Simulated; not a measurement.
# TlGaSe2 (I-III-VI2 or I-V-VI2 ordering on rocksalt lattice): optical response by level, part 2 of 2

Aim: the dielectric function of TlGaSe2 (I-III-VI2 or I-V-VI2 ordering on rocksalt lattice) in the independent-particle picture, and how it depends on the functional. The runs, in order: optics with PBE on 6×6×6; optics with r2SCAN on 6×6×6.

Plane waves, PAW; no local fields, no excitons; no spin-orbit coupling unless a run is so named. Earlier steps stand in the parts before.

## Step 3: Optics, r2SCAN

input.yaml

```yaml
crystal:
  lattice:
    - [1.9147089253, 1.1054577135, 7.6964507728]
    - [-1.9147089253, 1.1054577135, 7.6964507728]
    - [0.0, -2.2109154269, 7.6964507728]
  atoms:
    - { symbol: Tl, position: [1.0, 0.0, 0.0] }
    - { symbol: Ga, position: [0.5, 0.5, 0.5] }
    - { symbol: Se, position: [0.22816995, 0.22816995, 0.22816995] }
    - { symbol: Se, position: [0.77183005, 0.77183005, 0.77183005] }
kpoints:
  mp_grid: { grid: [6, 6, 6] }
hamiltonian:
  xc: r2scan
scf:
  occupations: { method: fermi_dirac, width: 0.02 }
output:
  optics:
    e_range: [0, 12]
    de: 0.05
    sigma: 0.1
    bands: { spectra_wanted_up_to: 12 }
```

The run is started by

```
$ dft run input.yaml --threads 4 --pin off --max-ram 3686MiB --backend cpu --events-out ev --progress --plain --runs-dir out
```

Log:

```text
Warning: RAYON_NUM_THREADS=4 ignored (pool sized by the plan → 4); use --threads N
basis.fft_grid_basis auto: the FFT boxes are laid along the combinations [[1, 0, -1], [0, 1, -1], [0, 0, 1]] of the cell's own vectors, 3.829, 3.829 and 8.008 Å long. The dense box has 30×30×60 points. Along the cell's own vectors, as sized, it would have 60×60×60, 4.00 times as many. Of the 12 symmetry operations that the crystal satisfies within crystal.symmetry.tolerance (time reversal apart; of a slab, those that keep its plane) the dense box along the cell's own vectors carries 12, and the one as laid loses 8 of those. basis.fft_grid_basis: typed keeps the cell's own vectors: state it where this run's energies or levels are differenced outside the engine with another run's, or held beside a run that keeps those vectors.
Engine: dft, aarch64-unknown-linux-gnu
Pseudopotentials: kind: paw
Pseudopotential: Tl, paw, valence charge 13, recommended cutoff 500 eV (meta_gga), Tl.paw
Pseudopotential: Ga, paw, valence charge 13, recommended cutoff 500 eV (meta_gga), Ga.paw
Pseudopotential: Se, paw, valence charge 16, recommended cutoff 500 eV (meta_gga), Se.paw
Functional definition: r2SCAN
  parameter k0 = 0.174
  parameter k1 = 0.065
  parameter a1 = 4.9479
  exchange = r2scan_x(k0 = k0, k1 = k1, a1 = a1)
  correlation = r2scan_c
Crystal: 4 atoms, lattice volume = 97.743 Å³
Basis set: ecut = 500 eV, 2465 PW (Γ), FFT grids on a1−a3, a2−a3, a3, exchange–correlation on 120×120×240 points (64 copies of the dense FFT grid, shifted against one another)
Bands: 35, of which v1, the nominal top of the filled ones, is band 29 counted from 1 (28 counted from 0)
Symmetry: 12 space group operations
Space group: R-3m (ITA 166), of the structure as read, at distance tolerance 4.6e-5 Å
k-points: 32 of 216
Non-local potential: Tl, projectors of the file, l = 0: 2, l = 1: 2, l = 2: 2, l = 3: 1
Non-local potential: Ga, projectors of the file, l = 0: 2, l = 1: 2, l = 2: 3, l = 3: 1
Non-local potential: Se, projectors of the file, l = 0: 2, l = 1: 2, l = 2: 3, l = 3: 1
PAW form: soft (Blöchl's): semilocal exchange-correlation on the pseudo side does not see the compensation charge
PAW frozen core: Tl, regenerated for the run's functional (the file was generated under x = pbe(κ = 0.804, μ = 0.2195149727645171), c = pbe(β = 0.06672455060314922))
PAW frozen core: Ga, regenerated for the run's functional (the file was generated under x = pbe(κ = 0.804, μ = 0.2195149727645171), c = pbe(β = 0.06672455060314922))
PAW frozen core: Se, regenerated for the run's functional (the file was generated under x = pbe(κ = 0.804, μ = 0.2195149727645171), c = pbe(β = 0.06672455060314922))
PAW one-centre angular grid: Tl, 590 points (default); XC on 160 Gauss nodes
PAW one-centre angular grid: Ga, 590 points (default); XC on 160 Gauss nodes
PAW one-centre angular grid: Se, 590 points (default); XC on 160 Gauss nodes
Initial density: superposition of atomic densities (neutral atoms: chi_scale 0, normalization atom), corrected by the library's trained network
Initial wavefunctions: pseudopotential atomic-orbital guess
Functional: x = r2scan, c = r2scan; τ floored in thin density (d = 2e-4 eV/Å³)
SCF iter   1: F=—  HF=-26207.148434 eV  |F-HF|=—  |Δ(HF+E_count)|=         —  Δρ=8.83e-3  dr2=5.62e-2  dr2_τ=1.02e-2  ethr=1.77e-3  ⟨swp⟩=6.2  Hψ=4341  notcnv=0
preconditioner: auto → Resta (q_TF=auto, 2.501 Å⁻¹)  ε∞=3.7  [insulator: Δε(μ)=0.157 eV  Ē_g=14.169 eV  σ=0.020 eV  W_gap=0.66  n_scr=30 (ndim 8)  ℏωp=23.2 eV  f_vac=0.017  D(μ)=0.31/eV (n_scr^D=0)  ε∞_Penn≈3.7]
SCF iter   2: F=—  HF=-26207.163345 eV  |F-HF|=—  |Δ(HF+E_count)|=   1.49e-2  Δρ=3.43e-3  dr2=1.11e-2  dr2_τ=4.65e-4  ethr=9.69e-5  ⟨swp⟩=2.1  Hψ=2159  notcnv=0  defer=47
SCF iter   3: F=—  HF=-26207.162888 eV  |F-HF|=—  |Δ(HF+E_count)|=   4.57e-4  Δρ=1.58e-3  dr2=1.68e-3  dr2_τ=2.94e-5  ethr=1.91e-5  ⟨swp⟩=2.0  Hψ=1826  notcnv=0  defer=47
SCF iter   4: F=—  HF=-26207.162822 eV  |F-HF|=—  |Δ(HF+E_count)|=   6.60e-5  Δρ=4.29e-4  dr2=1.17e-4  dr2_τ=9.64e-6  ethr=2.90e-6  ⟨swp⟩=2.0  Hψ=1824  notcnv=0  defer=47
SCF iter   5: F=—  HF=-26207.162886 eV  |F-HF|=—  |Δ(HF+E_count)|=   6.44e-5  Δρ=1.24e-4  dr2=9.72e-6  dr2_τ=3.36e-7  ethr=2.01e-7  ⟨swp⟩=2.0  Hψ=1681  notcnv=0  defer=47
SCF iter   6: F=—  HF=-26207.162893 eV  |F-HF|=—  |Δ(HF+E_count)|=   7.21e-6  Δρ=3.09e-5  dr2=9.96e-7  dr2_τ=7.80e-8  ethr=1.68e-8  ⟨swp⟩=2.0  Hψ=1695  notcnv=0  defer=47
SCF iter   7: F=—  HF=-26207.162895 eV  |F-HF|=—  |Δ(HF+E_count)|=   1.13e-6  Δρ=8.42e-6  dr2=7.25e-8  dr2_τ=4.12e-9  ethr=1.72e-9  ⟨swp⟩=2.0  Hψ=2001  notcnv=0  defer=47
SCF iter   8: F=—  HF=-26207.162895 eV  |F-HF|=—  |Δ(HF+E_count)|=   1.84e-8  Δρ=2.22e-6  dr2=4.85e-9  dr2_τ=1.41e-10  ethr=1.25e-10  ⟨swp⟩=2.0  Hψ=2001  notcnv=0  defer=47
SCF iter   9: F=—  HF=-26207.162895 eV  |F-HF|=—  |Δ(HF+E_count)|=   3.61e-9  Δρ=7.28e-7  dr2=6.28e-10  dr2_τ=1.33e-11  ethr=8.37e-12  ⟨swp⟩=2.0  Hψ=1681  notcnv=0  defer=47
SCF iter  10: F=—  HF=-26207.162895 eV  |F-HF|=—  |Δ(HF+E_count)|=  3.31e-10  Δρ=1.66e-7  dr2=4.53e-11  dr2_τ=1.94e-12  ethr=1.08e-12  ⟨swp⟩=2.9  Hψ=1949  notcnv=0  defer=47
SCF iter  11: F=-26207.162895 eV  HF=-26207.162895 eV  |F-HF|=0.00e0  |Δ(HF+E_count)|=  1.09e-11  Δρ=5.14e-8  dr2=2.34e-12  dr2_τ=5.90e-13  ethr=1.00e-12  ⟨swp⟩=7.2  Hψ=3903  notcnv=0
SCF 1 converged in 11 iterations: F = -26207.162895 eV  dr2 = 2.34e-12
NSCF: frozen V_eff on 32 k-points
Optics k sum: 0 of 32 k-points
[...]
WARN: output.optics: on 2 of the rows wanted, those up to 12.000 eV, the energy-loss function is not bounded in the bands left out, and is left empty along some axis. In full: what the bands over the 59 summed would add to eps1, eps2 and the energy-loss function is held between a lower and an upper bound (8 Lanczos steps). eps1, eps2 and their loss function (loss_summed_bands) are given on every row as the summed bands alone make them. Along an axis, on a row where the two bounds hold the loss function to about 1 % of the greater of itself and 0.5 % of |1/eps|, its cell (loss_completed) is given, with the completed eps1 and eps2 that it is formed of (a cell that is left empty reads nan in the table and null in the record). The two bounds hold it so along every axis on 238 of the 240 rows up to 12.000 eV; on the other 2, the lowest at 0.200 eV, those cells are left empty along some axis; the steps ended with no row wanted left that a further step could bound, as where the summed bands' own error is too great, or, of a sum inside the cells of its k-points, where these part, or are assumed to part, too far in what the bands left out add (a denser output.optics.nscf_kmesh narrows that). The run works to bound the rows up to 12.000 eV and no higher ones: a peak of the loss function over that energy may be left empty with no warning. To have the run work for it, set output.optics.bands.spectra_wanted_up_to to a higher energy. perfect_screening_sum, loss_f_sum_n_eff and, beside carriers, perfect_screening_limit are those of loss_summed_bands: over the bounded function the two sums would run over rows that are not all bounded, and lack what the bands left out lay past the top of the energy grid. Bounded is said of the bands left out alone, which are those that the basis at basis.ecutwfc holds: it says nothing of that cutoff, of the k-point mesh, of what the sum inside its cells errs by (eps2_relative_error), of the factors of all_electron_strengths, nor of how far the SCF is converged. The bands left out are taken at the k-points, and what their mean over the points' cells stands off that by is in neither bound: the run's estimate of it, which the test of a row counts in, is 0.03 % of |eps| at the most among the values given; where the mean stood off by over 0.5 % the points' spread read 0.1 to 3 times that
SCF converged after 11 iterations
Free energy (F): -26207.162895 eV
Harris-Foulkes:  -26207.162895 eV  (|F-HF|=0.00e0)
Internal energy: -26207.162521 eV  (E = F + TS)
E sigma→0 (E₀):  -26207.162708 eV
Entropy (-TS):   -0.000374 eV (-0.093 meV/atom)
Fermi energy:    8.719232 eV
--- Per-component energies (eV) ---
  E_band       = -829.330059
  E_kinetic    = 685.977662
  E_local      = -8175.499903  (includes V_loc(G=0)·N_el)
  E_nonlocal   = -442.669857
  E_hartree    = 3899.998112
  E_xc         = -477.593192
  E_vxc        = -427.054898  (∫ρ·V_xc dr)
  E_paw        = -16048.006588  (= ΣΔE_a)
  E_vpaw       = -295.276690  (= ΣTr[D̂ρ^β])
  E_aug_tail   = -0.000449  (compensation charges beyond the density's cutoff)
  E_vtau       = 25.197828  (kinetic-family band-sum trace: ∫τ·v_τ [+ j·A + Jᵃ·Aᵃ] dr)
  E_ewald      = -5646.225457
  E_core_change = -3.142849  (= ΣΔE_core)
  E_smearing   = -0.000374  (= −TS)
  E_closure    = -0.000000  (closes the sum)
  Σ components = -26207.162895   (vs F -26207.162895, Δ=0.00e0)
--- Band table (eV; the first three rows and the last of 32) ---
  k-point 0: bands = ["-39.3459", "-39.3459", "-39.3458", "-39.3458", "-39.3423", "-39.3422", "-39.3416", "-39.3416", "-39.3411", "-39.3411", "-6.8549", "-6.8549", "-6.8162", "-6.7849", "-6.7849", "-5.8834", "-4.4823", "-3.0951", "-3.0951", "-3.0470", "-2.9098", "-2.9098", "0.8085", "5.0038", "6.4931", "7.6469", "7.6469", "7.8206", "7.8206", "11.2475", "11.8445", "13.3345", "13.3345", "14.7443", "16.4350"]
  k-point 1: bands = ["-39.3460", "-39.3460", "-39.3458", "-39.3457", "-39.3423", "-39.3422", "-39.3416", "-39.3415", "-39.3411", "-39.3410", "-6.9035", "-6.8495", "-6.8042", "-6.7894", "-6.7823", "-5.6314", "-4.3198", "-3.1075", "-3.0447", "-3.0042", "-2.9181", "-2.9035", "1.1904", "4.2409", "5.7801", "6.9189", "6.9742", "7.6253", "7.9499", "10.8964", "12.7412", "13.3394", "13.9670", "14.4139", "15.1264"]
  k-point 2: bands = ["-39.3462", "-39.3460", "-39.3458", "-39.3456", "-39.3423", "-39.3420", "-39.3414", "-39.3413", "-39.3411", "-39.3408", "-6.9931", "-6.8424", "-6.8013", "-6.7803", "-6.7731", "-4.9859", "-4.0128", "-3.1425", "-2.9414", "-2.9344", "-2.9301", "-2.8761", "2.0840", "2.8348", "4.2162", "6.1577", "6.6782", "7.4174", "7.6859", "9.5923", "10.9839", "13.3455", "14.1898", "14.2760", "15.0806"]
  k-point 31: bands = ["-39.3459", "-39.3459", "-39.3458", "-39.3458", "-39.3423", "-39.3422", "-39.3416", "-39.3416", "-39.3411", "-39.3411", "-6.8549", "-6.8549", "-6.8160", "-6.7849", "-6.7849", "-5.8134", "-4.6377", "-3.0952", "-3.0952", "-3.0402", "-2.9098", "-2.9098", "1.7221", "2.9592", "7.6887", "7.6887", "7.7642", "7.7642", "8.9579", "9.7628", "12.2480", "13.6961", "13.6961", "14.3024", "15.4877"]
```

Wall time 3.5 min (4 threads of Arm Neoverse V2, shared host); peak memory 1.2 GiB.

optics.tsv begins:

```
# eps2_relative_error = 0.0009
# drude_weight_relative_error = 0.0338
# drude_damping_ev = 0e0
# drude_plasma_energy_squared_ev2(xx yy zz xy xz yz) = 0.458595 0.458595 1.477510 -0.000000 0.000000 0.000000
# drude_plasma_energy_ev(xx yy zz) = 0.677196 0.677196 1.215529
# f_sum_n_eff(xx yy zz) = 24.929990 24.929990 24.902556 of n_electrons = 58.000000
# n_bands = 59
# n_bands_set_by = photon_energy
# valid_up_to_ev = 21.675192
```

The dielectric function from optics.tsv (yy equals xx), one row in 15 (narrow peaks fall between the rows):

```
E (eV)  ε₂ xx  ε₂ zz  ε₁ xx  ε₁ zz
  0.70   0.00   0.00  10.99  13.99
  1.45   0.88   3.91  14.36  21.53
  2.20   6.10  28.94  17.45  18.64
  2.95  12.71  17.74  11.97  -0.02
  3.70  16.60  11.84   8.98   3.58
  4.45  13.51  10.89   2.47  -1.02
  5.20  11.53  10.31  -1.04  -2.06
  5.95   7.32   5.63  -5.44  -5.04
  6.70   4.21   3.39  -2.26  -1.96
  7.45   3.71   3.23  -1.01  -1.06
  8.20   3.82   3.24  -1.73  -0.98
  8.95   3.59   3.54  -1.30  -1.15
  9.70   2.63   2.28  -2.38  -1.50
 10.45   1.76   2.45  -1.72  -1.76
 11.20   1.25   1.35  -1.23  -1.35
 11.95   1.04   1.17  -0.89  -1.10
```

Tallest peaks of ε₂ (mean of the periodic axes): 16.5 at 2.60 eV, 15.9 at 3.80 eV, 12.6 at 4.45 eV.

## Step 4: The levels side by side

```csv
level,mesh,tallest peak of ε₂,time
PBE,6×6×6,19.4 at 2.30 eV,3 min
r2SCAN,6×6×6,16.5 at 2.60 eV,3.5 min
```

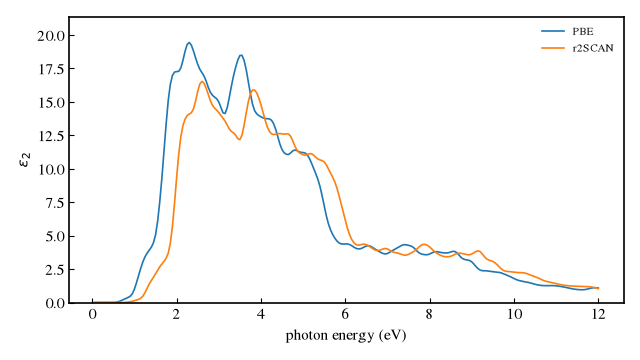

ε₂ by level, mean of the periodic axes.

## Step 5: What came out

This closing draws on all 2 parts.

| quantity | value |
| --- | --- |
| tallest peak of ε₂, PBE | 19.4 at 2.30 eV |
| tallest peak of ε₂, r2SCAN | 16.5 at 2.60 eV |

What this shows: The bands overlap (by 0.2 to 0.5 eV on the mesh), so no ε∞ is quoted there; free carriers add a Drude term, which without damping shows in ε₁ alone. For such bands the peaks and the Drude weight on a 6×6×6 mesh aren't converged.
